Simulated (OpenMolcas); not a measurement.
Al$_{2}$H$_{4}$: single-point calculation (part 3 of 3)

Al$_{2}$H$_{4}$, SMILES [AlH2][AlH2]; MCPF/ANO-RCC-VDZ, RHF, DKH2, in an applied electric field (OpenMolcas 26.06). The geometry comes from this level: GFN2-xTB.

Geometry of the input (Å):
```
Al -0.8541  -0.9475  0.0105
Al 0.4499  1.1689  0.2433
H  -2.1960  -1.7681  0.2746
H  0.3663  -1.6390  -0.7642
H  1.6916  0.5121  -0.5277
H  0.5423  2.6737  0.7635
```

The program's output, continued
```
        1 AL1    1s         0.8112    0.5841   -0.0223    0.0171   -0.0003   -0.0004   -0.0001    0.0001    0.0004    0.0002
        2 AL1    2s         0.0228    0.0164    0.7916   -0.6072    0.0119    0.0158    0.0041   -0.0031   -0.0101   -0.0112
        3 AL1    3s        -0.0037   -0.0027    0.0198   -0.0188    0.0039   -0.0047    0.0010   -0.0010    0.0043   -0.0000
        4 AL1    4s        -0.0002   -0.0001    0.0053   -0.0049    0.0002   -0.0005    0.0001   -0.0002   -0.0000    0.0016
        5 AL1    2px       -0.0000   -0.0000    0.0131   -0.0107   -0.1967   -0.2885    0.3252   -0.2519    0.6497    0.5331
        6 AL1    3px        0.0000   -0.0000   -0.0002   -0.0010   -0.0021   -0.0047    0.0021   -0.0014    0.0118    0.0092
        7 AL1    4px        0.0000    0.0000   -0.0001   -0.0000    0.0006    0.0008   -0.0018    0.0015   -0.0020   -0.0006
        8 AL1    2py       -0.0000   -0.0000   -0.0057    0.0035    0.4733    0.6299   -0.2803    0.2191    0.3788    0.3277
        9 AL1    3py       -0.0000   -0.0000   -0.0007   -0.0018    0.0088    0.0041   -0.0014    0.0008    0.0076    0.0030
       10 AL1    4py       -0.0000   -0.0000    0.0001   -0.0004   -0.0020   -0.0023    0.0016   -0.0015   -0.0015   -0.0005
       11 AL1    2pz       -0.0000   -0.0000   -0.0137    0.0105    0.2985    0.4074    0.6603   -0.5178   -0.1592   -0.1208
       12 AL1    3pz       -0.0000   -0.0000   -0.0007    0.0001    0.0049    0.0034    0.0034   -0.0018   -0.0020   -0.0032
       13 AL1    4pz       -0.0000   -0.0000    0.0001   -0.0001   -0.0012   -0.0015   -0.0039    0.0034    0.0005    0.0002
       14 AL2    1s        -0.5841    0.8112   -0.0171   -0.0223   -0.0005    0.0004   -0.0001   -0.0001    0.0003   -0.0002
       15 AL2    2s        -0.0164    0.0228    0.6075    0.7913    0.0174   -0.0128    0.0032    0.0039   -0.0071    0.0117
       16 AL2    3s         0.0027   -0.0037    0.0142    0.0234    0.0028    0.0057    0.0008    0.0012    0.0047   -0.0009
       17 AL2    4s         0.0001   -0.0001    0.0038    0.0062    0.0003    0.0006    0.0000    0.0003   -0.0001   -0.0017
       18 AL2    2px       -0.0000    0.0000    0.0108    0.0135   -0.7270    0.5375    0.2622    0.3331   -0.0082    0.0305
       19 AL2    3px       -0.0000    0.0000    0.0009   -0.0010   -0.0109    0.0031    0.0016    0.0017   -0.0017   -0.0017
       20 AL2    4px       -0.0000    0.0000   -0.0000   -0.0003    0.0028   -0.0017   -0.0014   -0.0020    0.0003   -0.0002
       21 AL2    2py       -0.0000    0.0000   -0.0037   -0.0063   -0.1134    0.0676   -0.2124   -0.2694   -0.5891    0.7178
       22 AL2    3py        0.0000   -0.0000    0.0011   -0.0015   -0.0025   -0.0023   -0.0015   -0.0016   -0.0117    0.0112
       23 AL2    4py       -0.0000   -0.0000    0.0002   -0.0001    0.0007   -0.0003    0.0011    0.0015    0.0022   -0.0012
       24 AL2    2pz       -0.0000    0.0000   -0.0107   -0.0142    0.3221   -0.2430    0.5154    0.6609   -0.2387    0.2770
       25 AL2    3pz        0.0000   -0.0000   -0.0004   -0.0006    0.0044   -0.0018    0.0028    0.0025   -0.0033    0.0053
       26 AL2    4pz       -0.0000   -0.0000    0.0001    0.0001   -0.0012    0.0009   -0.0029   -0.0042    0.0009   -0.0005
       27 H3     1s         0.0000   -0.0000   -0.0035    0.0028   -0.0019    0.0004   -0.0003    0.0002   -0.0111   -0.0069
       28 H3     2s        -0.0000   -0.0000   -0.0006    0.0004   -0.0003   -0.0000   -0.0000   -0.0000    0.0014    0.0015
       29 H4     1s        -0.0000   -0.0000   -0.0029    0.0025   -0.0074   -0.0078    0.0005   -0.0004    0.0045    0.0022
       30 H4     2s        -0.0000   -0.0000   -0.0002    0.0006    0.0003    0.0011   -0.0002    0.0002   -0.0019   -0.0014
       31 H5     1s        -0.0000   -0.0000   -0.0021   -0.0032   -0.0095    0.0053    0.0004    0.0005    0.0040   -0.0032
       32 H5     2s         0.0000   -0.0000   -0.0001   -0.0006    0.0004   -0.0009   -0.0002   -0.0002   -0.0016    0.0017
       33 H6     1s        -0.0000   -0.0000   -0.0028   -0.0038   -0.0020   -0.0009   -0.0003   -0.0003   -0.0103    0.0095
       34 H6     2s        -0.0000   -0.0000   -0.0005   -0.0007   -0.0003   -0.0002   -0.0000   -0.0000    0.0008   -0.0015

          Orbital           11        12        13        14        15        16        17        18        19        20
          Occ. No.          1.9728    1.9680    1.9640    1.9568    1.9522    0.0456    0.0363    0.0300    0.0248    0.0147

        1 AL1    1s         0.0064   -0.0057    0.0004   -0.0008   -0.0022   -0.0040   -0.0017    0.0055    0.0016    0.0004
        2 AL1    2s         0.0430   -0.0356   -0.0000   -0.0262   -0.0039   -0.1235   -0.0489    0.1054    0.0278    0.0092
        3 AL1    3s         0.4172   -0.3716    0.0760    0.2320   -0.2029    0.8764    0.3314   -0.5476   -0.1083   -0.0744
        4 AL1    4s        -0.0322    0.0358   -0.0093    0.0273   -0.0139   -0.0471   -0.0555    0.0089   -0.0172    0.0907
        5 AL1    2px       -0.0143   -0.0106    0.0520   -0.0333    0.0034   -0.0021    0.0311    0.0297   -0.0306   -0.0031
        6 AL1    3px        0.0789    0.0723   -0.2976    0.3544    0.0012   -0.0618    0.5538    0.5308   -0.4808    0.2601
        7 AL1    4px       -0.0032   -0.0005    0.0180   -0.0065    0.0011   -0.0033   -0.0116   -0.0161    0.0208   -0.0414
        8 AL1    2py        0.0016   -0.0217    0.0207    0.0106    0.0471   -0.0106   -0.0153    0.0113    0.0306    0.0035
        9 AL1    3py       -0.0006    0.1158   -0.0932   -0.0069   -0.4104    0.0296   -0.2651    0.4226    0.7160   -0.1875
       10 AL1    4py        0.0011   -0.0067    0.0049    0.0067    0.0173   -0.0180    0.0003   -0.0347   -0.0541    0.0513
       11 AL1    2pz        0.0051   -0.0036   -0.0145    0.0179    0.0176   -0.0023   -0.0193   -0.0067    0.0245   -0.0111
       12 AL1    3pz       -0.0028   -0.0259    0.0989   -0.1437   -0.1832    0.1212   -0.3154   -0.1439    0.4660    0.5084
       13 AL1    4pz        0.0036   -0.0062   -0.0050    0.0054    0.0048   -0.0085    0.0013    0.0018   -0.0325   -0.0971
       14 AL2    1s         0.0067    0.0054   -0.0004    0.0010   -0.0021    0.0039   -0.0017    0.0056   -0.0010    0.0000
       15 AL2    2s         0.0457    0.0340   -0.0019    0.0280    0.0017    0.1196   -0.0514    0.1094   -0.0163    0.0041
       16 AL2    3s         0.4279    0.3446   -0.0115   -0.2394   -0.2585   -0.8485    0.3568   -0.5705    0.0458   -0.0564
       17 AL2    4s        -0.0338   -0.0353   -0.0062   -0.0281   -0.0175    0.0426   -0.0599    0.0057    0.0285    0.0976
       18 AL2    2px       -0.0087   -0.0147    0.0111    0.0279   -0.0395   -0.0067    0.0322   -0.0006    0.0429   -0.0038
       19 AL2    3px        0.0392    0.0707   -0.0809   -0.1935    0.3847    0.0875    0.5583   -0.2072    0.8557    0.2446
       20 AL2    4px       -0.0026   -0.0055    0.0062    0.0099   -0.0135   -0.0152   -0.0051    0.0260   -0.0555   -0.0574
       21 AL2    2py        0.0094   -0.0306   -0.0508   -0.0184   -0.0259   -0.0067   -0.0159   -0.0283   -0.0117   -0.0001
       22 AL2    3py       -0.0583    0.1677    0.2769    0.2495    0.2206   -0.0312   -0.3004   -0.6173   -0.0918   -0.2799
       23 AL2    4py        0.0016   -0.0073   -0.0164   -0.0012   -0.0087   -0.0128    0.0100    0.0279   -0.0070    0.0345
       24 AL2    2pz        0.0056   -0.0050   -0.0237   -0.0186    0.0086   -0.0004   -0.0200   -0.0086   -0.0224   -0.0118
       25 AL2    3pz       -0.0058    0.0684    0.1369    0.1659   -0.1164   -0.1338   -0.3278   -0.2204   -0.4073    0.5237
       26 AL2    4pz        0.0037    0.0036   -0.0086   -0.0048    0.0010    0.0050    0.0022    0.0069    0.0268   -0.1041
       27 H3     1s         0.1853   -0.2962    0.3927   -0.2844    0.1466   -0.6104    0.1519    0.8382   -0.0421    0.0515
       28 H3     2s         0.0084    0.0182   -0.0153   -0.0068    0.0089    0.0573    0.0552   -0.0645    0.0938   -0.0280
       29 H4     1s         0.2173   -0.1838   -0.1577    0.3999    0.2883   -0.4216   -0.8404   -0.0209    0.6956   -0.0110
       30 H4     2s        -0.0282    0.0149    0.0351   -0.0091    0.0125    0.0858    0.0256   -0.0522   -0.0595   -0.0300
       31 H5     1s         0.2188    0.1513   -0.2134   -0.4086    0.2661    0.3764   -0.8813    0.0625   -0.6659   -0.0214
       32 H5     2s        -0.0285   -0.0082    0.0354    0.0031    0.0159   -0.0855    0.0280   -0.0630    0.0490   -0.0283
       33 H6     1s         0.2068    0.3610    0.3661    0.2644    0.1567    0.5967    0.1145    0.8330    0.1152    0.0725
       34 H6     2s         0.0096   -0.0156   -0.0030    0.0166    0.0166   -0.0474    0.0589   -0.0626   -0.1074   -0.0365

          Orbital           21        22        23        24        25        26        27        28        29        30
          Occ. No.          0.0129    0.0066    0.0050    0.0047    0.0042    0.0034    0.0034    0.0023    0.0021    0.0019

        1 AL1    1s        -0.0063    0.0019   -0.0013    0.0002    0.0027    0.0006    0.0053   -0.0144   -0.0166   -0.0243
        2 AL1    2s        -0.1052    0.0219   -0.0086    0.0051    0.0317    0.0275    0.0446   -0.1732   -0.2534   -0.3500
        3 AL1    3s         0.5023   -0.0403   -0.0025   -0.0567   -0.1188   -0.1645   -0.0500    0.5155    1.0374    1.3453
        4 AL1    4s        -0.0304   -0.1446   -0.0433    0.1232    0.3056   -0.4810    0.4736    0.0180    0.7347    0.5375
        5 AL1    2px        0.0712   -0.0061   -0.0090    0.0189   -0.0038   -0.0015   -0.0088   -0.0591    0.0437    0.2188
        6 AL1    3px        0.9461   -0.3252   -0.0509    0.1703   -0.0516   -0.0378   -0.0243   -0.8371    0.5095    2.4280
        7 AL1    4px       -0.1267    0.0966    0.1734   -0.5971    0.0453   -0.0929   -0.0267   -0.7525    0.1648    1.1875
        8 AL1    2py        0.0598   -0.0029   -0.0000   -0.0003   -0.0034    0.0060   -0.0125   -0.0069    0.1162    0.1107
        9 AL1    3py        0.8405    0.2129   -0.0380   -0.0541   -0.0050    0.0916   -0.0019   -0.3030    1.3010    1.0904
       10 AL1    4py       -0.1100   -0.0837   -0.0220   -0.1036   -0.3805    0.5741    0.3866   -0.3631    0.7295    0.2851
       11 AL1    2pz       -0.0082   -0.0010    0.0033   -0.0077    0.0005    0.0004   -0.0010    0.0228    0.0320   -0.0487
       12 AL1    3pz       -0.0446   -0.6175    0.0440   -0.1205   -0.0040    0.0583   -0.0508    0.2454    0.4165   -0.5557
       13 AL1    4pz       -0.0078    0.2318   -0.1177    0.2583   -0.1169    0.1341    0.2901    0.0728    0.4558   -0.2601
       14 AL2    1s         0.0066   -0.0018    0.0021   -0.0016    0.0029   -0.0005    0.0051   -0.0147    0.0146    0.0248
       15 AL2    2s         0.1096   -0.0214    0.0263   -0.0128    0.0325   -0.0268    0.0426   -0.1806    0.2284    0.3549
       16 AL2    3s        -0.5203    0.0390   -0.1124    0.0016   -0.1161    0.1665   -0.0436    0.5542   -0.9590   -1.3529
       17 AL2    4s         0.0463    0.1409    0.1222    0.0076    0.3251    0.4697    0.4643    0.0992   -0.7148   -0.5229
       18 AL2    2px        0.0201    0.0003    0.0111    0.0013   -0.0005    0.0059    0.0053   -0.0351    0.0818   -0.0023
       19 AL2    3px        0.3115    0.2663    0.1119    0.0821   -0.0294    0.0941   -0.0371   -0.2871    0.9245   -0.1510
       20 AL2    4px       -0.0425   -0.0904   -0.1528   -0.0329    0.4589    0.4761   -0.4481   -0.1628    0.5835   -0.2648
       21 AL2    2py        0.0874   -0.0072   -0.0229   -0.0058    0.0037    0.0024    0.0158    0.0597    0.1036    0.2291
       22 AL2    3py        1.1805   -0.2858   -0.2076   -0.0528    0.0236    0.0161    0.0557    0.9177    1.2199    2.4622
       23 AL2    4py       -0.1580    0.0840    0.4977    0.1766    0.1037    0.1652   -0.1693    0.8486    0.6549    1.0675
       24 AL2    2pz        0.0238    0.0002   -0.0127   -0.0030    0.0017    0.0008    0.0035    0.0382   -0.0033    0.0827
       25 AL2    3pz        0.2828    0.5826   -0.1703   -0.0470   -0.0029   -0.0420   -0.0233    0.4800   -0.0862    0.9095
       26 AL2    4pz       -0.0230   -0.2195    0.3044    0.0715   -0.1126   -0.0220    0.2620    0.3014   -0.2916    0.4098
       27 H3     1s         0.6200   -0.0239   -0.0792    0.1896   -0.0151    0.2044   -0.1761   -0.9352    0.1980    1.5620
       28 H3     2s        -0.0857   -0.0216   -0.2284    0.5722    0.1749    0.1830   -0.3316   -1.1258    0.0170    1.4933
       29 H4     1s        -0.2136    0.0370    0.2615   -0.2148   -0.0844    0.0402   -0.0489    0.6105    0.5458   -1.2814
       30 H4     2s         0.1244    0.0507    0.3045   -0.4415    0.1210   -0.2313    0.2440    0.7158    0.9771   -1.1546
       31 H5     1s         0.2136   -0.0380   -0.3573    0.1005   -0.0254   -0.0216   -0.0342    0.7768   -0.4383    1.1903
       32 H5     2s        -0.1415   -0.0531   -0.5510    0.0209    0.2450    0.2435    0.2351    0.9141   -0.8435    1.0361
       33 H6     1s        -0.6069    0.0270    0.2940    0.0504   -0.0276   -0.2183   -0.1929   -1.0496   -0.3558   -1.4768
       34 H6     2s         0.1150    0.0299    0.7237    0.0930    0.1051   -0.2399   -0.3431   -1.2340   -0.2103   -1.3773

          Orbital           31        32        33        34
          Occ. No.          0.0019    0.0018    0.0012    0.0007

        1 AL1    1s        -0.0058   -0.0055    0.0193    0.0400
        2 AL1    2s        -0.0753   -0.0898    0.2919    0.5824
        3 AL1    3s         0.2584    0.3929   -1.2204   -2.2923
        4 AL1    4s         0.0569    0.2785   -0.9456   -1.3772
        5 AL1    2px       -0.0105    0.0346    0.0066   -0.0487
        6 AL1    3px       -0.1304    0.2856    0.0456   -0.3918
        7 AL1    4px        0.1268   -0.1026   -0.0262   -0.0539
        8 AL1    2py        0.0037    0.0574    0.0458    0.0019
        9 AL1    3py       -0.0304    0.7278    0.5306    0.0405
       10 AL1    4py       -0.2863    0.5076    0.3040    0.0511
       11 AL1    2pz       -0.0035   -0.0164    0.0127    0.0229
       12 AL1    3pz       -0.0054   -0.4469    0.2011    0.2437
       13 AL1    4pz        0.4692   -0.6732    0.2052    0.0800
       14 AL2    1s        -0.0056    0.0064    0.0229   -0.0381
       15 AL2    2s        -0.0698    0.0998    0.3458   -0.5549
       16 AL2    3s         0.2266   -0.4230   -1.4321    2.1793
       17 AL2    4s         0.0188   -0.2702   -1.0718    1.3002
       18 AL2    2px        0.0024    0.0346   -0.0401    0.0236
       19 AL2    3px        0.1018    0.4699   -0.4778    0.2108
       20 AL2    4px        0.3822    0.3736   -0.3079    0.0679
       21 AL2    2py        0.0109    0.0515   -0.0175   -0.0420
       22 AL2    3py        0.1503    0.4794   -0.2036   -0.3244
       23 AL2    4py       -0.0865    0.0465   -0.1179   -0.0231
       24 AL2    2pz       -0.0013    0.0290    0.0093   -0.0271
       25 AL2    3pz        0.0764    0.5674    0.1611   -0.2715
       26 AL2    4pz        0.6106    0.6138    0.1781   -0.0744
       27 H3     1s        -0.1710    0.3081    0.5978    0.6120
       28 H3     2s        -0.2019    0.2864    0.6248    0.7467
       29 H4     1s         0.0586    0.0193    0.6677    1.2100
       30 H4     2s         0.0227    0.2139    0.8114    1.3602
       31 H5     1s        -0.0313   -0.0323    0.7917   -1.1697
       32 H5     2s        -0.1146   -0.2158    0.9434   -1.3105
       33 H6     1s        -0.1754   -0.2825    0.5941   -0.5431
       34 H6     2s        -0.1962   -0.2509    0.6285   -0.6598
--

++    Molecular charges:
      ------------------

      Mulliken charges per centre and basis function type
      ---------------------------------------------------

                AL1     AL2     H3      H4      H5      H6
      1s       2.0000  2.0000  1.1231  1.0470  1.0541  1.1565
      2s       1.9937  1.9938  0.0011 -0.0179 -0.0195  0.0002
      2px      1.9976  1.9975  0.0000  0.0000  0.0000  0.0000
      2pz      1.9973  1.9973  0.0000  0.0000  0.0000  0.0000
      2py      1.9975  1.9976  0.0000  0.0000  0.0000  0.0000
      3s       1.1533  1.1625  0.0000  0.0000  0.0000  0.0000
      3px      0.7554  0.7075  0.0000  0.0000  0.0000  0.0000
      3pz      0.2302  0.2294  0.0000  0.0000  0.0000  0.0000
      3py      0.6945  0.7517  0.0000  0.0000  0.0000  0.0000
      4s      -0.0071 -0.0085  0.0000  0.0000  0.0000  0.0000
      4px      0.0028  0.0015  0.0000  0.0000  0.0000  0.0000
      4pz      0.0021  0.0026  0.0000  0.0000  0.0000  0.0000
      4py      0.0020  0.0032  0.0000  0.0000  0.0000  0.0000
      Total   12.8194 12.8360  1.1242  1.0290  1.0346  1.1567

      N-E      0.1806  0.1640 -0.1242 -0.0290 -0.0346 -0.1567

      Total electronic charge=   30.000000

      Total            charge=    0.000000
--

++    Molecular properties:
      ---------------------

      Dipole Moment (debye):
      Origin of the operator (angstrom)=   -0.1810    0.0991    0.1137
                   X= -5.0203E-01               Y= -4.6923E-02               Z= -1.3125E+00           Total=  1.4060E+00
      Quadrupole Moment (debye*angstrom):
      Origin of the operator (angstrom)=   -0.1810    0.0991    0.1137
                  XX= -3.6451E+01              XY= -2.9663E+00              XZ=  4.1395E+00              YY= -3.8557E+01
                  YZ= -4.0352E+00              ZZ= -2.8094E+01
      In traceless form (debye*angstrom)
                  XX= -3.1252E+00              XY= -4.4494E+00              XZ=  6.2092E+00              YY= -6.2852E+00
                  YZ= -6.0529E+00              ZZ=  9.4104E+00
--

--- Stop Module: cpf /rc=_RC_ALL_IS_WELL_ ---
--- Module cpf spent 1 second ---

.##################.
.# Happy landing! #.
.##################.

    Timing: Wall=3.15 User=2.64 System=0.49
```

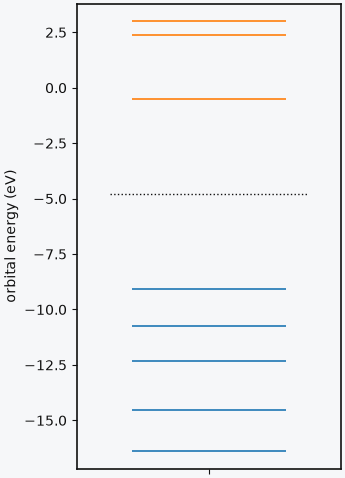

*Orbital energies near the frontier; the dotted line parts filled from empty levels, and levels within 0.02 eV of each other stand side by side.*

Highest filled −9.07 eV, lowest empty −0.49 eV, 8.58 eV apart.

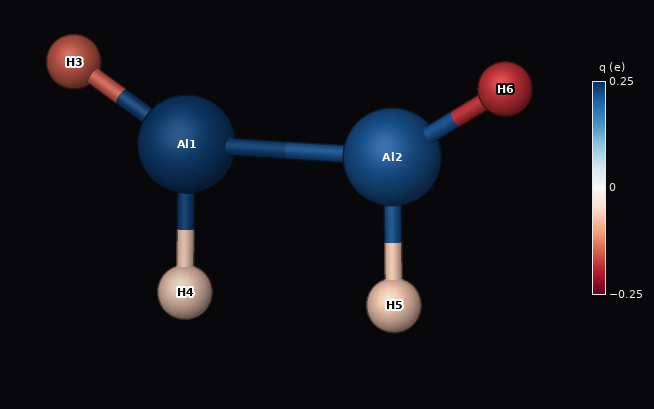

*Mulliken charges, as the colour of each atom (ball-and-stick view, seen at a tilt; atoms are numbered from 1 in the order of the input).*

By element: Al +0.22 to +0.24 and H −0.18 to −0.06 e.

Summary

```json
{"quantity": "outcome", "value": "converged"}
{"quantity": "total energy", "value": "−487.113331 hartree"}
{"quantity": "SCF energy", "value": "−486.922761 hartree"}
{"quantity": "correlation energy", "value": "−0.190569 hartree"}
{"quantity": "basis functions", "value": "34"}
{"quantity": "HOMO", "value": "−9.07 eV"}
{"quantity": "LUMO", "value": "−0.49 eV"}
{"quantity": "dipole moment", "value": "1.32 debye"}
{"quantity": "wall time", "value": "3.6 s"}
{"quantity": "peak memory", "value": "0.23 GiB"}
```

Notes

Settings noted for this run: frozen set to 0 (from 10); mem set to 300 (from default).

Hardware: one thread of Intel Xeon Platinum 8375C (Ice Lake). The host was shared with other jobs.
